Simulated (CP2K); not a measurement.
**C5H8O2 (ethyl acrylate) at MNDO**

What is the vertical singlet–triplet gap of C5H8O2 (ethyl acrylate) at MNDO? 

The results are computed with CP2K 2026.2.

3 further runs of the same task are left out: 3 set aside as unsound or not needed.

### 1 The system as given

C5H8O2 has 15 atoms, charge 0, and is taken as a singlet. As SMILES, `C=CC(=O)OCC`. The coordinates come from a GFN2-xTB relaxation. This is one conformer, not always the lowest.

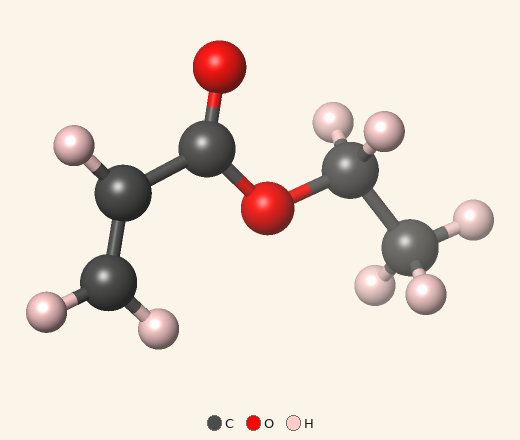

The structure, seen from a chosen angle (carbon dark grey, oxygen red, hydrogen pink).

### 2 The energy at MNDO

Input file mol.inp:

```
&GLOBAL
  PROJECT_NAME mol
  RUN_TYPE ENERGY
  PRINT_LEVEL MEDIUM
&END GLOBAL

&FORCE_EVAL
  METHOD QUICKSTEP
  &DFT
    CHARGE 0
    MULTIPLICITY 1
    &QS
      METHOD MNDO
      EPS_DEFAULT 1.0E-10
      &SE
        &COULOMB
          CUTOFF [angstrom] 50
          RC_RANGE [angstrom] 0
        &END COULOMB
        &EXCHANGE
          CUTOFF [angstrom] 50
          RC_RANGE [angstrom] 0
        &END EXCHANGE
      &END SE
    &END QS
    &POISSON
      PERIODIC NONE
      POISSON_SOLVER ANALYTIC
    &END POISSON
    &SCF
      SCF_GUESS ATOMIC
      EPS_SCF 1.0E-07
      MAX_SCF 100
      ADDED_MOS 2
      &DIAGONALIZATION
        ALGORITHM STANDARD
      &END DIAGONALIZATION
      &MIXING
        METHOD DIRECT_P_MIXING
        ALPHA 0.4
      &END MIXING
    &END SCF
    &PRINT
      &MOMENTS
        PERIODIC F
        REFERENCE COM
        MAX_MOMENT 1
      &END MOMENTS
      &MO ON
        ENERGIES T
        OCCUPATION_NUMBERS T
        NDIGITS 6
        &EACH
          QS_SCF 0
        &END EACH
        ADD_LAST NUMERIC
      &END MO
      &HIRSHFELD OFF
      &END HIRSHFELD
    &END PRINT
  &END DFT
  &SUBSYS
    &CELL
      ABC [angstrom] 15.4 17.9 16.8
      PERIODIC NONE
    &END CELL
    &COORD
      C      6.587290    10.879505     7.851160
      C      6.458500     9.902905     6.965600
      C      6.915020     8.513555     7.192270
      O      6.787560     7.626935     6.382240
      O      7.485150     8.338095     8.389800
      C      7.950010     7.019445     8.676790
      C      8.565760     7.018315    10.063140
      H      7.044980    10.706555     8.810580
      H      6.240020    11.878505     7.646260
      H      6.001910    10.055265     5.998210
      H      7.104230     6.324875     8.614480
      H      8.681640     6.728645     7.914090
      H      7.826180     7.315535    10.801790
      H      9.398090     7.715745    10.103940
      H      8.925360     6.021495    10.301510
    &END COORD
  &END SUBSYS
&END FORCE_EVAL
```

Command:

```console
$ OMP_NUM_THREADS=1 cp2k.psmp mol.inp > mol.out
```

Output:

```text
CP2K| version string:                                       CP2K version 2026.2
[...]
 GLOBAL| Method name                                                        CP2K
[...]
 GLOBAL| Run type                                                         ENERGY
[...]
                             - Atoms:                                         15
[...]
                             - Spherical basis functions:                     36
[...]
 Number of electrons:                                                         40
[...]
     1 P_Mix/Diag. 0.40E+00    0.0     0.78247320       -39.2507043298 -3.93E+01
[...]
    17 DIIS/Diag.  0.37E-07    0.0     0.00000005       -51.3238120967 -3.98E-13
  *** SCF run converged in    17 steps ***
  Core-core repulsion energy [eV]:                           3895.22096997673316
  Core Hamiltonian energy [eV]:                             -2214.59079955421112
  Two-electron integral energy [eV]:                        -6154.44424473387789
  Electronic energy [eV]:                                   -5291.81292192115052
  Total energy [eV]:                                        -1396.59195194441713
  Atomic reference energy [eV]:                              1393.78300193180166
  Heat of formation [kcal/mol]:                               -64.77593125551404
[...]
 SE_DIPOLE| Moment [Debye]         -0.42492326      -1.33576642      -1.75862948
 SE_DIPOLE| Derivative [a.u.]       0.00000000       0.00000000       0.00000000
 ENERGY| Total FORCE_EVAL ( QS ) energy [hartree]            -51.323812096675965
[...]
```

Run time: 0.22 s. Hardware: 1 thread of Arm Neoverse V2, shared host.

### 3 The triplet

Input file gas.inp:

```
&FORCE_EVAL
   METHOD QUICKSTEP
   &DFT
      MULTIPLICITY 3
      UKS T
      &QS
         METHOD MNDO
         EPS_DEFAULT 1.0E-10
         &SE
            &COULOMB
               CUTOFF [angstrom] 50
               RC_RANGE [angstrom] 0
            &END
            &EXCHANGE
               CUTOFF [angstrom] 50
               RC_RANGE [angstrom] 0
            &END
         &END
      &END
      &POISSON
         PERIODIC NONE
         POISSON_SOLVER ANALYTIC
      &END
      &SCF
         SCF_GUESS ATOMIC
         EPS_SCF 1.0E-07
         MAX_SCF 30
         &OT
            MINIMIZER DIIS
            PRECONDITIONER FULL_ALL
         &END
         &OUTER_SCF
            EPS_SCF 1.0E-07
            MAX_SCF 5
         &END
      &END
      &PRINT
         &MOMENTS
            PERIODIC F
            REFERENCE COM
            MAX_MOMENT 1
         &END
         &MO_CUBES
            NLUMO 1
            NHOMO -1
            WRITE_CUBE F
         &END
         &HIRSHFELD OFF
         &END
      &END
   &END
   &SUBSYS
      &CELL
         ABC 15.4 17.9 16.8
         PERIODIC NONE
      &END
      &COORD
         C      6.587290    10.879505     7.851160
         C      6.458500     9.902905     6.965600
         C      6.915020     8.513555     7.192270
         O      6.787560     7.626935     6.382240
         O      7.485150     8.338095     8.389800
         C      7.950010     7.019445     8.676790
         C      8.565760     7.018315    10.063140
         H      7.044980    10.706555     8.810580
         H      6.240020    11.878505     7.646260
         H      6.001910    10.055265     5.998210
         H      7.104230     6.324875     8.614480
         H      8.681640     6.728645     7.914090
         H      7.826180     7.315535    10.801790
         H      9.398090     7.715745    10.103940
         H      8.925360     6.021495    10.301510
      &END
   &END
&END

&GLOBAL
   PROJECT_NAME gas
   RUN_TYPE ENERGY
   PRINT_LEVEL MEDIUM
&END
```

Command:

```console
$ OMP_NUM_THREADS=1 cp2k.psmp -i gas.inp -o gas.out
```

Output:

```text
CP2K| version string:                                       CP2K version 2026.2
[...]
 GLOBAL| Method name                                                        CP2K
[...]
 GLOBAL| Run type                                                         ENERGY
[...]
                             - Atoms:                                         15
[...]
                             - Spherical basis functions:                     36
[...]
 Number of electrons:                                                         21
[...]
     1 OT DIIS     0.15E+00    0.0     0.16771428       -41.3160563412 -4.13E+01
[...]
    15 OT DIIS     0.15E+00    0.0     0.00000005       -51.2121056571 -2.61E-11
  *** SCF run converged in    15 steps ***
  Core-core repulsion energy [eV]:                           3895.22096997673316
  Core Hamiltonian energy [eV]:                             -2192.43868808630441
  Two-electron integral energy [eV]:                        -6192.66909405537444
  Electronic energy [eV]:                                   -5288.77323511399209
  Total energy [eV]:                                        -1393.55226513725825
  Atomic reference energy [eV]:                              1393.78300193180166
  Heat of formation [kcal/mol]:                                 5.32091730872349
[...]
 SE_DIPOLE| Moment [Debye]         -0.35576364       0.67606902      -0.41537959
 SE_DIPOLE| Derivative [a.u.]       0.00000000       0.00000000       0.00000000
 *** WARNING in qs_scf_post_se.F:140 :: Printing of MO cube files not ***
 *** implemented for Semi-Empirical method.                           ***
 ENERGY| Total FORCE_EVAL ( QS ) energy [hartree]            -51.212105657077657
[...]
```

Run time: 1.1 s. Hardware: 1 thread of Arm Neoverse V2, shared host.

### 4 Summary of results

At MNDO:

| quantity | value |
| --- | --- |
| singlet: total energy | -51.32381 Eh |
| singlet: dipole moment | 2.25 D |
| singlet: HOMO energy | -10.76 eV |
| singlet: LUMO energy | 0.15 eV |
| singlet: HOMO–LUMO gap | 10.91 eV |
| singlet: heat of formation | -64.8 kcal/mol |
| triplet: total energy | -51.21211 Eh |
| triplet: dipole moment | 0.87 D |
| triplet: heat of formation | 5.3 kcal/mol |
| vertical energy of the triplet above the singlet | 3.040 eV |

**Reading.** At this shape the triplet lies 3.04 eV (70 kcal/mol) above the singlet.
